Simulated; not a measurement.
## Electronic structure of C₂H₁₀N₂Si (SMILES CNC[SiH2]N) in real space

The calculation's input:

```
crystal:
  periodic: [false, false, false]
  atoms:
    - { symbol: C, position_ang: [-1.4235, 0.8501, 0.9859] }
    - { symbol: "N", position_ang: [-0.0836, 1.1452, 0.6284] }
    - { symbol: C, position_ang: [0.7619, -0.0232, 0.801] }
    - { symbol: Si, position_ang: [0.7843, -1.2981, -0.5691] }
    - { symbol: "N", position_ang: [0.5767, -0.5476, -2.1005] }
    - { symbol: H, position_ang: [-2.0389, 1.8435, 0.889] }
    - { symbol: H, position_ang: [-1.5402, 0.5506, 2.0121] }
    - { symbol: H, position_ang: [-1.8998, 0.1813, 0.3002] }
    - { symbol: H, position_ang: [0.0004, 1.5307, -0.2768] }
    - { symbol: H, position_ang: [0.6166, -0.4937, 1.8117] }
    - { symbol: H, position_ang: [1.8149, 0.3481, 0.8628] }
    - { symbol: H, position_ang: [-0.4864, -2.1317, -0.408] }
    - { symbol: H, position_ang: [1.8816, -2.1158, -0.6114] }
    - { symbol: H, position_ang: [1.3076, 0.1374, -2.1817] }
    - { symbol: H, position_ang: [-0.2934, -0.0274, -2.1142] }
basis:
  gaussian: { orbitals: "6-31G" }
hamiltonian:
  xc: cam_b3lyp
relax:
  f_tol: 0.015
  max_steps: 40
output:
  orbitals: {}
```

Launched as:

```sh
dft run input.yaml --threads 1 --pin off --max-ram 2048MiB --backend cpu --events-out ev --progress --plain --runs-dir out
```

The fields are those of the relaxed geometry.

Level of theory: RKS CAM-B3LYP/6-31G.

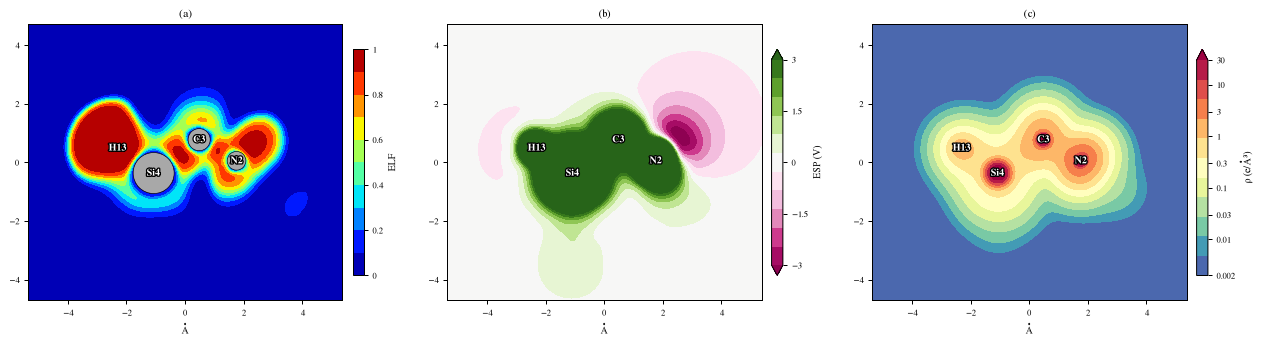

Figure 1. (a) ELF; (b) molecular electrostatic potential; (c) electron density on the plane of atoms C3, Si4 and H13. Grey discs cover the atomic cores in the ELF map.

Question: Read the bonding off the picture.

Answer: The plane passes through N, C, Si and H nuclei.
C–N (1.47 Å): ρ at the midpoint is about 1.7 e/Å³; the ELF peaks at about 0.90 between the atoms (a shared electron pair).
C–Si (1.93 Å): the density is about 0.82 e/Å³ at the midpoint; the ELF peaks at about 0.95 between the atoms; a shared electron pair.
Si–H (1.51 Å): ρ is about 0.65 e/Å³ halfway; the ELF climbs to about 1 towards the hydrogen, as it does in any bond to H.
The ELF also peaks beside N2, away from the bonds: lone-pair regions.
In this plane, outside the dense part of the molecule, the potential is most negative (−3.4 V) near N2.

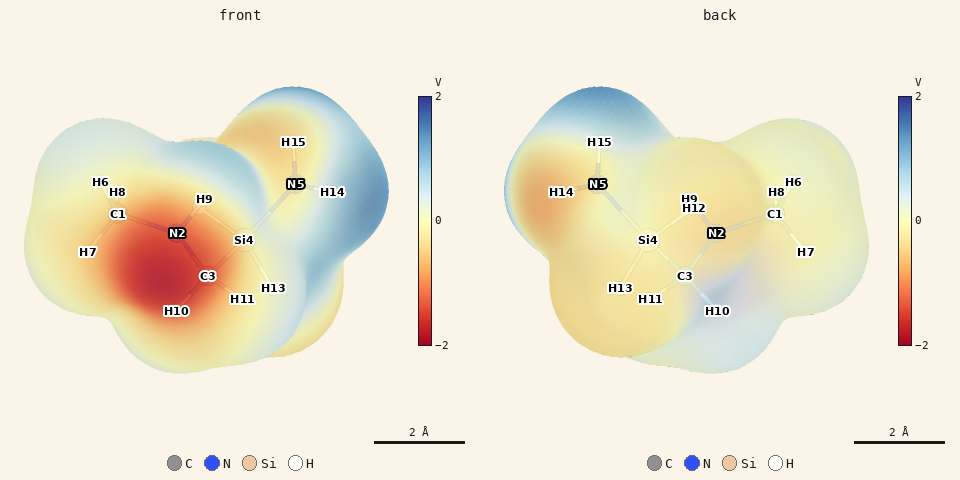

Figure 2. The electrostatic potential painted on the density surface at 0.001 e/bohr³, seen from the front and from behind; the colour scale runs from red (negative) to blue (positive).

Question: Where is the surface potential most negative and most positive?

Answer: The most negative region (about −1.8 V) lies over N2, the most positive (about +1.3 V) over H14 and H15. N2 is a likely acceptor of a hydrogen bond.

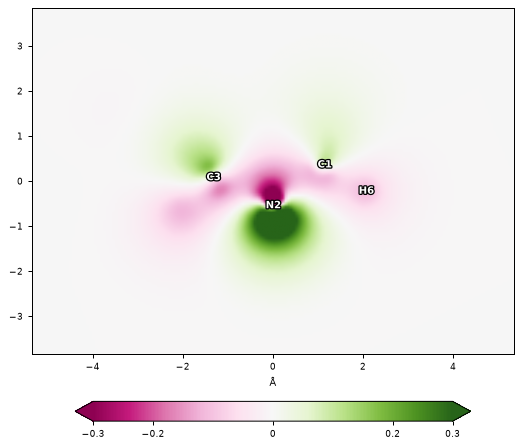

Figure 3. The HOMO on the plane of atoms N2, C1 and H6 (values in Å⁻³ᐟ²; the overall sign is arbitrary).

Question: Where does this orbital lie, and at what energy?

Answer: By Hirshfeld shares it lies mainly on N2 (about 55 %), C3 (about 10 %), Si4 (about 10 %) and C1 (about 5 %). Its energy is −6.62 eV.

Timing: the CAM-B3LYP/6-31G relaxation behind this (15 atoms in its input) took 3.2 min (wall time) on one thread of AMD EPYC (Zen 3), with a peak memory of 0.21 GiB. The host was shared with other jobs. The program was a development build.
